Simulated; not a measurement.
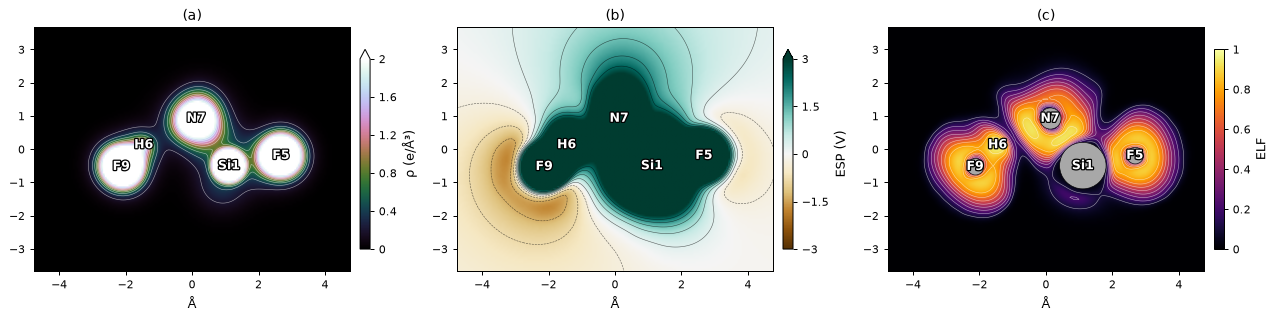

F₃H₂NSi···H₂···HF. (a) total electron density; (b) electrostatic potential; (c) electron localisation function on the plane of atoms F5, Si1 and N7. Grey discs cover the atomic cores in the ELF map.

Level of theory: RKS B3LYP-D4/def2-SVP.

```xyz
11

Si   -0.5964    1.2450    0.2960
H    -0.3218   -2.2905   -1.7296
F    -1.7842    0.3927   -0.3405
F    -0.7435    1.3570    1.8813
F    -0.7143    2.7378   -0.2794
H     0.6187   -1.0297    0.8137
N     0.8965    0.4761   -0.0761
H    -0.2728   -2.2118   -0.9733
F     0.1618   -1.7580    1.2125
H     1.7513    0.9397    0.2293
H     1.0048    0.1416   -1.0336
```

**What does the map show?**

The section cuts through Si, F, H and N sites. N7···H6 (1.77 Å): the density falls to about 0.3 e/Å³ on the way; the ELF dips to about 0.20 between them; a closed-shell contact with the geometry of a hydrogen bond. Si–F (1.60 Å): the density is about 1 e/Å³ at the midpoint; the ELF peaks at about 0.85 in the valence shell of F, 0.6 Å from its nucleus, and is about 0.35 at the midpoint. Si–N (1.72 Å): ρ is about 1.1 e/Å³ halfway; the ELF peaks at about 0.95 between the atoms (a shared but strongly polarised pair). F–H (0.95 Å): ρ at the midpoint is about 4.5 e/Å³; the ELF climbs to about 0.95 towards the hydrogen, as it does in any bond to H; an ordinary covalent bond to hydrogen. The ELF also peaks beside F9 and F5, away from the bonds: lone-pair regions. Outside the dense part of the complex the potential is most negative (−1.7 V) near F9.

Cost: the B3LYP-D4/def2-SVP relaxation behind this (11 atoms in its input) took 1.7 min (wall time) on 2 threads of Arm Neoverse V1, with a peak memory of 0.26 GiB. The command was `dft run input.yaml --threads 2 --pin off --max-ram 3072MiB --backend cpu --events-out ev --progress --plain --runs-dir out`. The host was shared with other jobs. The program was a development build.
